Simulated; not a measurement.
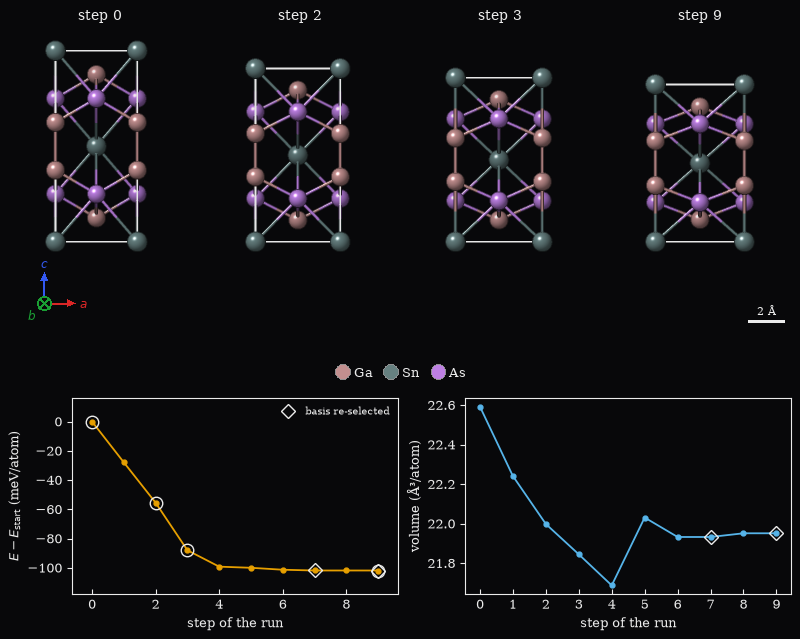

Frames of a relaxation of a crystal of Ga2SnAs2 (a generated structure, set up in I4/mmm), marked on the history of the run. Style: ball-and-stick. Shown: the conventional cell (2 times the calculation's cell), along the b axis. Lengths and directions refer to the drawn axes.

Level of theory: DFT PBE, scalar-relativistic, plane waves, PAW.

Input file:
```yaml
crystal:
  lattice:
    - [-2.295585, 2.295585, 5.35891932]
    - [2.295585, -2.295585, 5.35891932]
    - [2.295585, 2.295585, -5.35891932]
  atoms:
    - { symbol: Ga, position: [0.375, 0.375, 0.0] }
    - { symbol: Ga, position: [0.625, 0.625, 0.0] }
    - { symbol: Sn, position: [0.0, 0.0, 0.0] }
    - { symbol: As, position: [0.75, 0.25, 0.5] }
    - { symbol: As, position: [0.25, 0.75, 0.5] }
basis:
  ecutwfc: 420
kpoints:
  mp_grid: { grid: [12, 12, 12] }
hamiltonian:
  xc: pbe
scf:
  occupations: { method: gaussian, width: 0.1 }
output:
  forces: true
  stress: true
  eigenvalues: true
relax:
  adjacent_minimum: "off"
  f_tol: 0.01
  max_steps: 80
  cell: { stress_tol: 0.05 }
```

Launched with:
```bash
dft run input.yaml --threads 1 --pin off --max-ram 2560MiB --backend cpu --events-out ev --progress --plain --runs-dir out
```

### Describe the path.

After 7 accepted moves (9 points after the start) the energy has fallen by 102 meV per atom. The largest force component goes from 0.43 to 0.001 eV/Å. Pressure: −0.76 GPa at the start and −0.02 GPa at the end. The SCF was repeated twice at an unchanged geometry on a basis and grid sized afresh for the cell, which shifted the energy by 0.5 meV per atom at most. The largest moves relative to the cell, 0.15 Å, are those of Ga1 and Ga2. Ga2 goes along +c. Sn and As stay in place. The drawn cell changes as follows: a = b 4.591 → 4.988 Å (+8.6 %), c 10.718 → 8.822 Å (−17.7 %); the volume changes by −2.8 %. Some distances before and after: Ga1–Sn3 4.019 → 3.162 Å, Sn3–As4 3.528 → 3.329 Å, Ga1–Ga2 2.679 → 2.499 Å, Ga1–As4 2.658 → 2.671 Å. Among the angles between lasting bonds that change: As4–Ga1–As4 119.5° → 138.0°, Ga1–As5–Ga1 119.5° → 138.0°, Ga2–Ga1–As4 120.3° → 111.0°. The space group stays I4/mmm (No. 139). Energy changes below include the shifts from bases selected anew. From step 0 to 2: volume −2.6 %, energy −55.5 meV per atom. From step 2 to 3: Ga atoms move most (0.07 Å), volume −0.7 %, energy −32.5 meV per atom. From step 3 to 9: Ga atoms move most (0.08 Å), volume +0.5 %, energy −13.8 meV per atom.

Time and hardware: the PBE cell relaxation behind this (5 atoms in its input) needed 5.7 min of wall time on one thread of Intel Xeon at 2.8 GHz (Skylake/Cascade Lake), with a peak memory of 0.94 GiB. The host was shared, so the time is rough. The program was a development build.
